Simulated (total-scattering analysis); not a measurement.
# Liquid P: a peak for each shell of neighbours

64 atoms of liquid P at 1580 K were simulated by ab initio molecular dynamics, DFT, PBE, plane waves, PAW, Nose-Hoover chain, no spin, fixed volume, run in the unnamed code. The density is 1.70 g/cm³. All curves are averages over 0.8 ps. Such a short run of a small cell gives bond lengths well, but not slow rearrangements or the number of rare bonds. How it was made: a classical melt of Si with the elements renamed and the cell rescaled, run at 1580 K first.

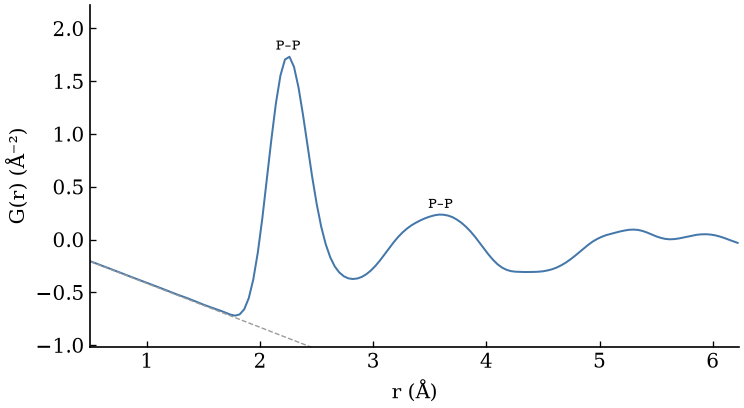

The first peak marks the nearest neighbours, whose g(r) is highest at 2.23 Å; up to the first minimum of g(r), at 2.82 Å, there are 3.2 of them. g(r) is still 0.7 there, so the count depends on where the shell is taken to end. Further peaks are lower, because the order fades with distance. At small r no two atoms meet, and G(r) follows −4πρ₀r (dashed) with ρ₀ = 0.0331 atoms per Å³. Measured curves are checked by that slope. The curve includes the broadening of a measurement up to Q = 20 Å⁻¹ with a Lorch window.

Run time: 74 min on 4 threads of Arm Neoverse V1, shared host (unnamed code, dynamics of 558 steps, PBE, P, 64 atoms, k-mesh 1×1×1, cutoff 420 eV).
